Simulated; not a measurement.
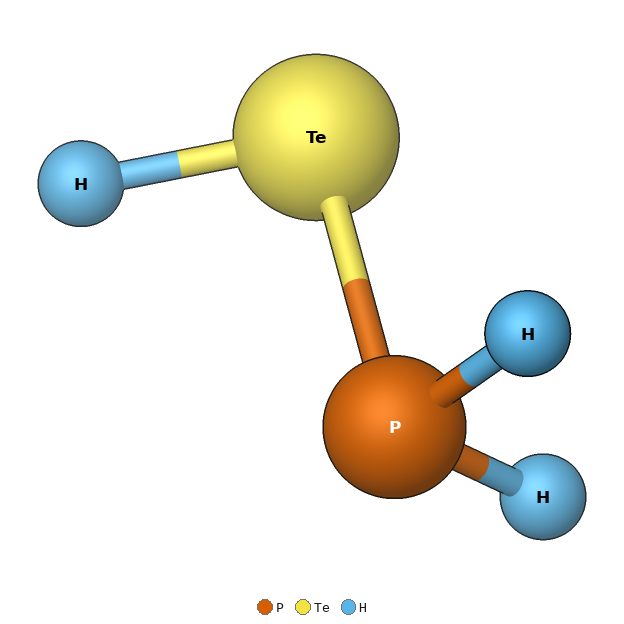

Starting geometry of the run.

The calculation was set up as follows.

```yaml
crystal:
  periodic: [false, false, false]
  atoms:
    - {symbol: P, position_ang: [-0.831521, -0.426803, 0.018667]}
    - {symbol: Te, position_ang: [1.317429, 0.785208, -0.050301]}
    - {symbol: H, position_ang: [-0.469869, -1.313115, 1.066555]}
    - {symbol: H, position_ang: [-0.506546, -1.368039, -0.992733]}
    - {symbol: H, position_ang: [0.540408, 2.249049, -0.083489]}
basis:
  gaussian: {orbitals: def2-SVP}
hamiltonian: {xc: {name: BLYP}}
md: {timestep: 1 fs, n_steps: 30, ensemble: nvt_nose_hoover, temperature: 500, initial_velocities: maxwell_boltzmann, seed: 757}
```

Command:

```sh
dft run in.yaml --threads 2 --pin off --events-out ev --progress --plain --max-ram 4352MiB
```

Result (its end):

```
mean field -16625.98008411 eV, -610.9934985971 hartree, gradient 1.7e-5 eV, S^2 0.000000; 1 other end points of the search recorded, 0 dependent functions left out
the calculation of the forces begins
reference -16625.98034847 eV, -610.9935083121 hartree; 21, 21 occupied and 38, 38 virtual orbitals, 701 factors
md step    30: t =    30.00 fs  T =   467.4 K  F+E_penalty+E_count = -16625.98008411 eV  E_kin = 0.181267 eV  conserved = -16625.80344789 eV  (23 SCF iters)
Total energy: -16625.98034847 eV, -610.9935083121 hartree
Atom 0 at    -0.897888    -0.472177     0.006375 Å, force    -0.563526     0.905124     0.186401 eV/Å
Atom 1 at     1.334017     0.796529    -0.053786 Å, force     0.360102    -0.334467    -0.185053 eV/Å
Atom 2 at    -0.600159    -1.145270     1.215176 Å, force     0.021531    -0.339562     0.416812 eV/Å
Atom 3 at    -0.554867    -1.595809    -0.776705 Å, force     0.447475    -0.344940    -0.409553 eV/Å
Atom 4 at     0.658545     2.270100     0.370706 Å, force    -0.265582     0.113846    -0.008608 eV/Å
Dipole moment:    -0.001139    -0.132266     0.037894 e Å
```

The calculation finished and met its thresholds.

Time and hardware: the run behind this (5 atoms in its input) took 20 s on 2 threads of Arm Neoverse V1. The host was shared with other jobs. The program was a development build.
